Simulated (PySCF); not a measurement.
C2H3InO

The calculation's input:

```
import pyscf.grad
from pyscf import gto, dft

mol = gto.M(
    atom=[
    ('C', (0.463817, -0.923149, -0.740028)),
    ('C', (0.313423, 0.118360, -1.576006)),
    ('In', (-2.079594, -0.809736, 1.249484)),
    ('O', (-0.336714, -1.290148, 0.245346)),
    ('H', (1.055598, 0.308645, -2.352643)),
    ('H', (-0.543740, 0.795990, -1.505426)),
    ('H', (1.347552, -1.573947, -0.859018)),
],
    max_memory=3720,
    ecp={'In': 'def2-svp'},
    basis='def2-tzvpd',
    spin=0,
    verbose=3,
    charge=0,
)

mf = dft.RKS(mol)
mf.xc = 'pbe0'
mf = mf.density_fit(auxbasis='def2-universal-jkfit')
mf.max_cycle = 100
mf.grids.level = 3
mf.conv_tol = 1e-09
mf.kernel()
if not mf.converged:
    mf = mf.newton().run(mf.mo_coeff, mf.mo_occ)

etot = mf.e_tot
print('E = %.10f Eh' % etot)
grad = mf.Gradients().kernel()
mf.analyze()
```

Command:

```sh
OMP_NUM_THREADS=2 python job.py
```

Geometry: PBE0-D3(BJ)/def2-SVP; core potentials replace the inner electrons of In.

Method: Gaussian-basis quantum chemistry of an isolated molecule with PySCF, energy and nuclear gradient, functional PBE0 (PySCF).

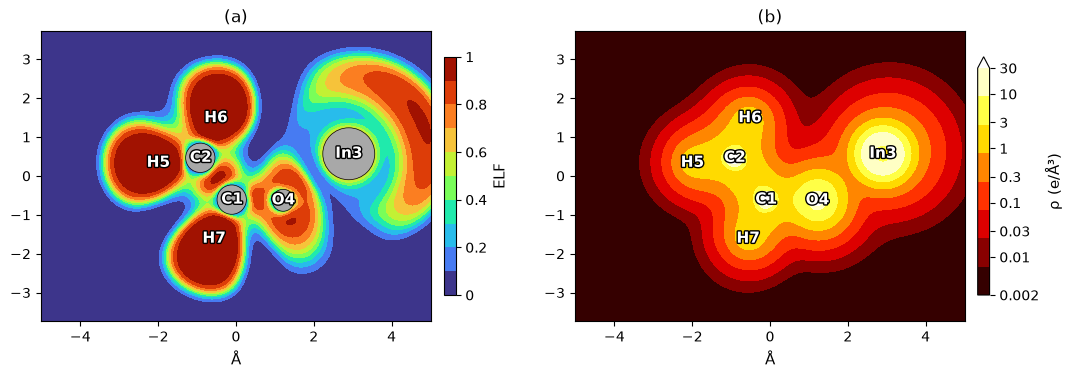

Figure 1. (a) ELF; (b) electron density on the molecular plane. Grey discs cover the atomic cores in the ELF map.

### Interpret the plot.

The section cuts through C, In, O and H sites.
C–O (1.32 Å): ρ at the midpoint is about 2.5 e/Å³; the ELF peaks at about 0.85 between the atoms: a polar covalent bond.
C–C (1.34 Å): ρ at the midpoint is about 2.3 e/Å³; the ELF peaks at about 0.95 between the atoms: a multiple bond.
In–O (2.07 Å): ρ is about 0.62 e/Å³ halfway; the ELF peaks at about 0.85 in the valence shell of O, 0.6 Å from its nucleus, and drops to about 0.10 between the two atoms.
C–H (1.09 Å): ρ is about 2 e/Å³ halfway; the ELF climbs to about 1 towards the hydrogen, as it does in any bond to H; a covalent bond by its length.
The ELF also peaks beside O4, away from the bonds: lone-pair regions.

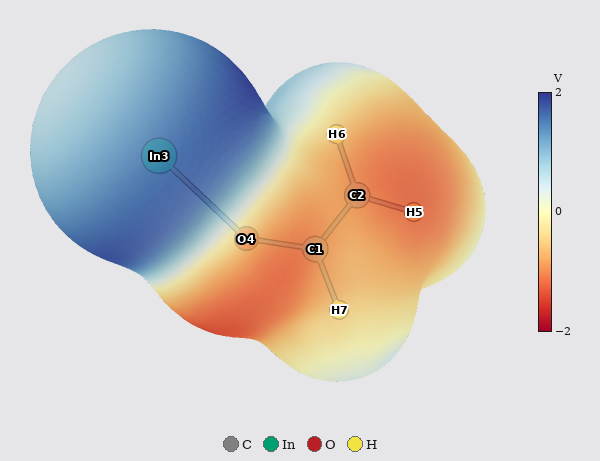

Figure 2. The electrostatic potential painted on the density surface at 0.002 e/bohr³, seen at a tilt; red is negative and blue positive.

### Where is the surface potential most negative and most positive?

The most negative region (about −1.4 V) lies over O4, the most positive (about +2.0 V) over In3. O4 is a likely acceptor of a hydrogen bond.

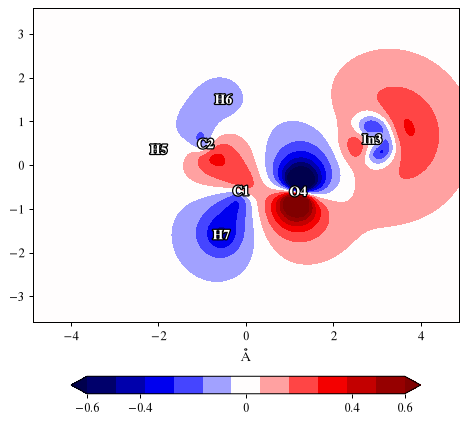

Figure 3. The HOMO−1 on the molecular plane (values in Å⁻³ᐟ²; the overall sign is arbitrary).

### Where does this orbital lie, and at what energy?

By Hirshfeld shares it lies mainly on In3 (about 40 %), O4 (about 40 %), C1 (about 10 %) and H7 (about 5 %); it is symmetric in the molecular plane (an in-plane orbital: σ, lone-pair or in-plane π type). Its energy is −7.14 eV.

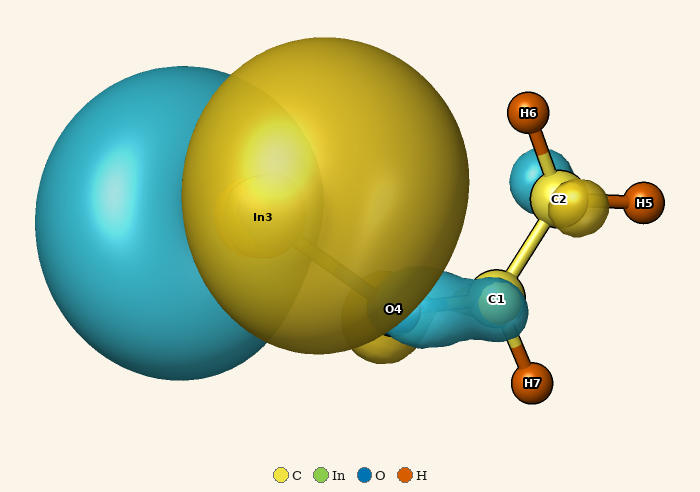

Figure 4. The LUMO at ±0.08 Å⁻³ᐟ² (yellow and cyan are the two phases), seen at a tilt.

### What is the character of this orbital?

By Hirshfeld shares it lies mainly on In3 (about 90 %). Its energy is −1.72 eV.

Timing: the PySCF run behind this (7 atoms in its input) took 29 s of wall time on 2 threads of Arm Neoverse V1. The host was shared with other jobs, which can slow a run.
